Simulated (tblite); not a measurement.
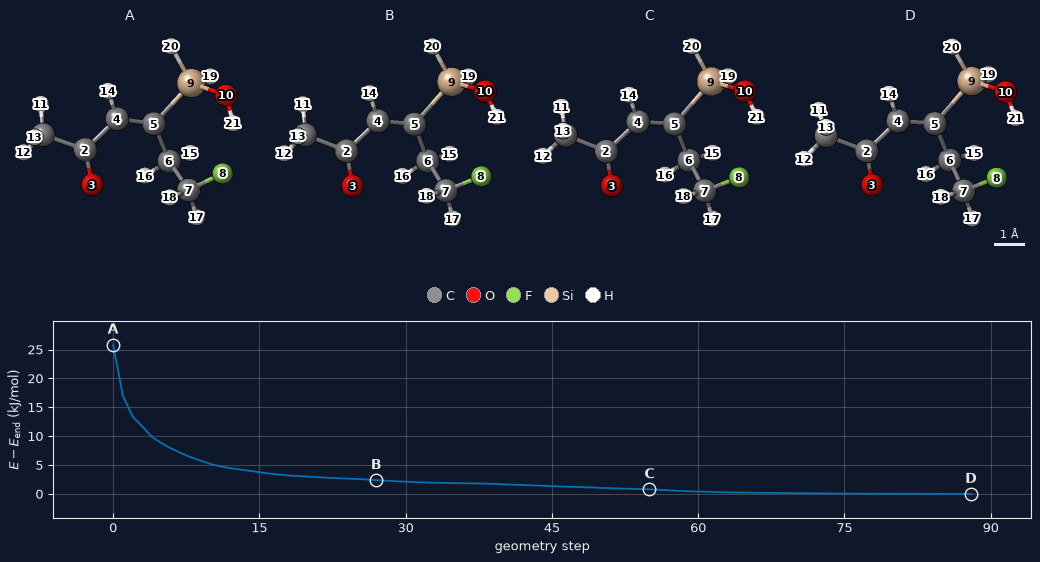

Frames of a relaxation of C$_{6}$H$_{11}$FO$_{2}$Si, marked on the history of the run. The picture is a ball-and-stick view, seen face on.

Theory: GFN2-xTB geometry optimisation, gas phase (tblite). 

> Describe the path.

Over 88 geometry steps the energy falls by 25.8 kJ/mol. The atom that moves furthest after the best rigid fit is an H atom (0.57 Å). Largest moves by element: H 0.57 Å, O 0.40 Å, F 0.31 Å, C 0.17 Å, Si 0.07 Å. Some distances before and after: O–Si 1.662 → 1.616 Å, C–Si 1.872 → 1.906 Å, H–Si 1.487 → 1.455 Å, C–C 1.529 → 1.501 Å. Among the angles between lasting bonds that change: Si–O–H 114.8° → 122.2°, O–Si–H 109.5° → 103.7°, H–C–H 104.9° → 109.3°. Among other motions, groups turn about C–C by about 35°. Cost: 0.77 s on 1 thread of Arm Neoverse V1, with other jobs on the host. From step 0 to 27: an H atom moves most (0.27 Å), energy −23.5 kJ/mol. From step 27 to 55: an H atom moves most (0.27 Å), energy −1.59 kJ/mol. From step 55 to 88: an H atom moves most (0.24 Å), energy −0.80 kJ/mol.

```csv
step,"E − E(0), kJ/mol"
0,0.00
1,-8.85
2,-12.45
3,-14.19
4,-16.01
5,-17.09
6,-18.02
7,-18.81
8,-19.52
9,-20.09
10,-20.66
14,-21.85
18,-22.65
22,-23.05
26,-23.35
31,-23.80
35,-23.97
39,-24.11
43,-24.36
47,-24.62
51,-24.86
55,-25.05
59,-25.38
63,-25.56
67,-25.66
72,-25.75
76,-25.79
80,-25.81
84,-25.83
88,-25.85
```
